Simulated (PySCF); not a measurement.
# NMR shielding calculation of C2H7ClGe

System: C2H7ClGe.
Method: GIAO PBE0/pcSseg-1 NMR shielding, non-relativistic, gas phase (PySCF 2.14.0).

The geometry comes from this level: GFN2-xTB. Figures and captions count atoms from 1; the log counts them from 0 in places.

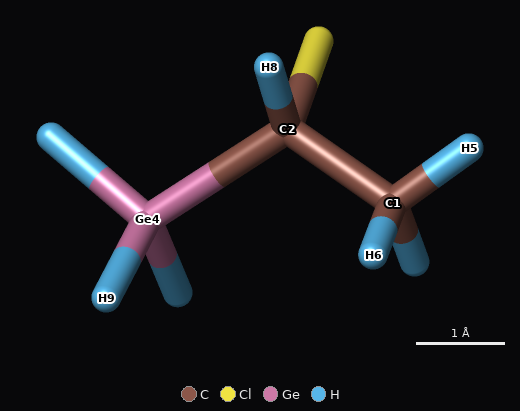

Fig. 1: The structure as given in the input (stick view, seen at a tilt; atoms are numbered from 1 in the order of the input). Sticks mark near contacts. Bond lengths as drawn: C–C 1.51 Å, C–Cl 1.79 Å, C–Ge 1.98 Å, C–H 1.09 Å and Ge–H 1.49 to 1.50 Å.

Key numbers:

| quantity | value |
| --- | --- |
| outcome | converged |
| total energy | −2616.851754 hartree |
| HOMO | −7.89 eV |
| LUMO | 0.47 eV |
| dipole moment | 1.90 D |
| isotropic shielding, C | 141.6 to 160.9 ppm |
| isotropic shielding, Cl | 801.9 ppm |
| isotropic shielding, Ge | 1526.4 ppm |
| isotropic shielding, H | 27.9 to 30.2 ppm |
| hardware | 1 CPU thread, shared host |
| wall time | 17 s |
| peak memory | 0.78 GiB |

Notes:

Spin–orbit coupling is left out, which matters for the heavy atoms.

Input file:
```
{"job": {"kind": "nmr", "xc": "PBE0", "basis": "pcSseg-1"}, "charge": 0, "multiplicity": 1}
C     -1.425293    -0.333777    -0.065929
C     -0.255787     0.619746    -0.169563
Cl    -0.304512     1.795784     1.181646
Ge     1.526652    -0.229660     0.016315
H     -2.373228     0.200928    -0.097256
H     -1.389575    -1.033611    -0.900682
H     -1.376191    -0.899901     0.862673
H     -0.336766     1.217841    -1.077838
H      1.761236    -1.242948    -1.062900
H      2.585603     0.816322    -0.053787
H      1.593285    -0.908055     1.341358
```

The first line tells a small driver script what to run in PySCF; the rest is the geometry in Å.

Launched with:
```bash
OMP_NUM_THREADS=1 python <driver script> task.json out
```

The program's output:
```
coarse grid: 41400 points
cycle   1  E = -2616.7997698617  dE = -4.850e-01  |g| = 8.550e-01  |ddm| = 2.945e+00
cycle   2  E = -2616.7906205966  dE =  9.149e-03  |g| = 8.298e-01  |ddm| = 8.401e-01
cycle   3  E = -2616.8511177574  dE = -6.050e-02  |g| = 7.203e-02  |ddm| = 5.025e-01
cycle   4  E = -2616.8516789848  dE = -5.612e-04  |g| = 1.505e-02  |ddm| = 6.386e-02
cycle   5  E = -2616.8517324609  dE = -5.348e-05  |g| = 4.837e-03  |ddm| = 1.800e-02
cycle   6  E = -2616.8517380743  dE = -5.613e-06  |g| = 1.454e-03  |ddm| = 5.516e-03
final grid: 84808 points
cycle   7  E = -2616.8517531875  dE =  3.455e-07  |g| = 1.926e-03  |ddm| = 3.383e-03
cycle   8  E = -2616.8517521538  dE =  1.034e-06  |g| = 2.822e-03  |ddm| = 4.226e-03
cycle   9  E = -2616.8517540477  dE = -1.894e-06  |g| = 1.675e-04  |ddm| = 2.470e-03
cycle  10  E = -2616.8517540546  dE = -6.999e-09  |g| = 2.039e-05  |ddm| = 1.877e-04
cycle  11  E = -2616.8517540547  dE = -4.184e-11  |g| = 1.829e-06  |ddm| = 1.297e-05
```

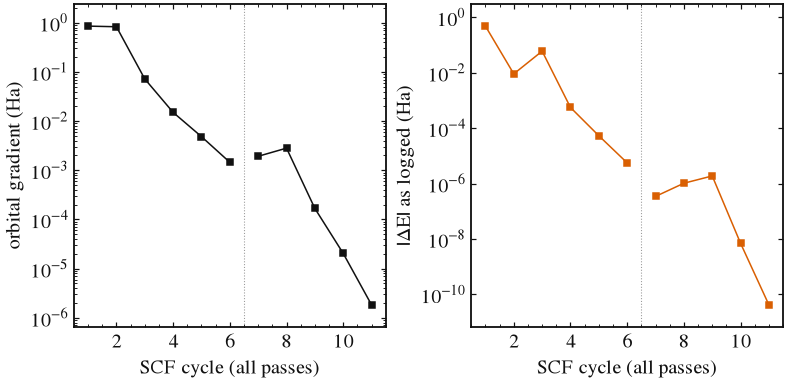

Fig. 2: Convergence of the self-consistent field: orbital gradient and size of the energy change against the SCF cycle. The dotted line marks the change from a coarse to the final integration grid. The first 6 cycles use a coarse grid, the final grid takes over at cycle 7, and the field converges after 11 cycles in all.

```
converged SCF energy = -2616.8517540547

GIAO shielding tensors (ppm)
atom      isotropic    diamagn.    paramagn.     s11        s22        s33       span
  0 C      160.881     246.658     -85.777    142.521    155.319    184.803     42.282
  1 C      141.569     248.080    -106.511    112.676    135.605    176.425     63.749
  2 Cl     801.896    1147.218    -345.321    612.881    737.587   1055.222    442.341
  3 Ge    1526.418    2755.314   -1228.896   1438.032   1466.173   1675.051    237.018
  4 H       29.770      28.761       1.009     25.271     27.296     36.742     11.470
  5 H       30.175      29.669       0.506     24.941     27.925     37.661     12.720
  6 H       30.116      29.653       0.463     26.234     28.866     35.249      9.015
  7 H       28.035      30.501      -2.465     24.084     26.366     33.655      9.572
  8 H       27.860      29.020      -1.160     20.856     22.592     40.131     19.274
  9 H       27.944      28.914      -0.971     21.072     23.345     39.413     18.341
 10 H       28.174      28.929      -0.755     21.889     23.949     38.683     16.794
```

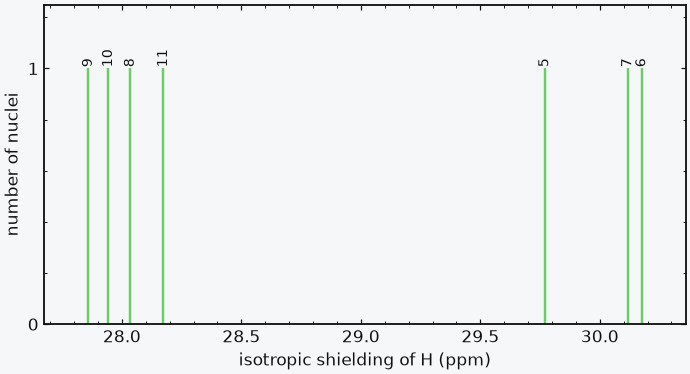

Fig. 3: Isotropic shieldings of the hydrogen nuclei in this fixed geometry, labelled by atom number; shielding grows to the right, so chemical shift grows to the left. The least shielded is H9 (27.9 ppm), the most shielded H6 (30.2 ppm).

Hardware: one thread of Intel Xeon Platinum 8259CL. The machine was shared with other jobs.
